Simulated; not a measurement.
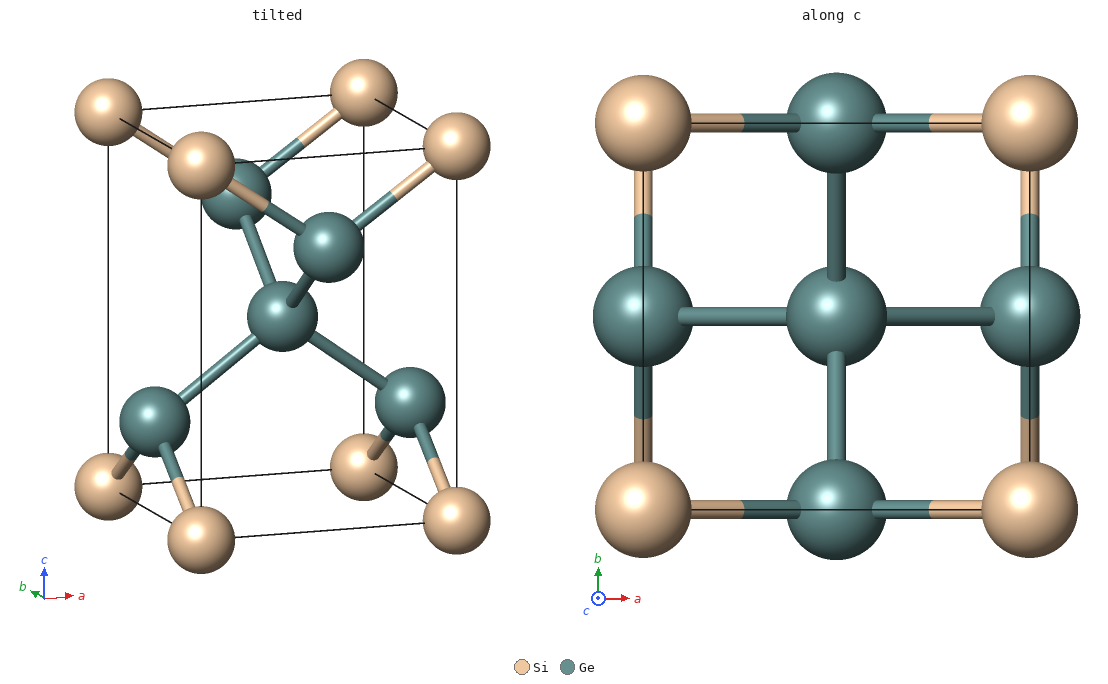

Ball-and-stick representation of a periodic structure, projected slightly off an axis and along the c axis. Atoms at the boundary of the conventional unit cell (the box) are drawn once for each face, edge or corner they touch.

SiGe$_{3}$, space group P-4m2 (No. 115), a = 4.074 Å, b = 4.074 Å, c = 5.741 Å, α = 90.00°, β = 90.00°, γ = 90.00°. The structure was taken from a structure type filled with these elements by a generator (whether the compound takes this form wasn't checked). The cell was then strained or its atoms displaced on purpose. The program was used for an electronic-structure calculation on it.

This one geometry was computed with an electronic-structure code (DFT, plane waves, PAW) at three levels of theory: PBE, HSE06 and r2SCAN. It was relaxed with r2SCAN and then strained.

**Which level gives the highest pressure at this volume, and what does that say about its equilibrium volume?**

Highest: PBE (-2.5 GPa), which points to the largest equilibrium volume. Lowest, with the smallest volume: HSE06 (-4.9 GPa) and r2SCAN (-5.1 GPa). Levels within 0.5 GPa of each other can't be told apart.

**How does the band gap change with the level of theory?**

PBE: a gap of 0.06 eV, direct; r2SCAN: a gap of 0.32 eV, indirect; HSE06: a gap of 0.66 eV, indirect.

**Collect the results in a table.**

| level | cutoff (eV) | k-mesh of the run's cell | gap (eV) | pressure (GPa) |
| --- | --- | --- | --- | --- |
| PBE | 420 | 6×6×6 | 0.06 | -2.5 |
| HSE06 | 420 | 4×4×4 | 0.66 | -4.9 |
| r2SCAN | 500 | 6×6×6 | 0.32 | -5.1 |

Gaps are taken on the k-mesh, the band path or extra points of each run.

Wall time of the runs with 4 atoms in the input: PBE single point, 3.7 s; r2SCAN single point, 7.6 s; HSE06 single point, 64 s. They ran on 4 threads (processor not recorded). The times give a sense of scale, and aren't a controlled comparison. The program was a development build.
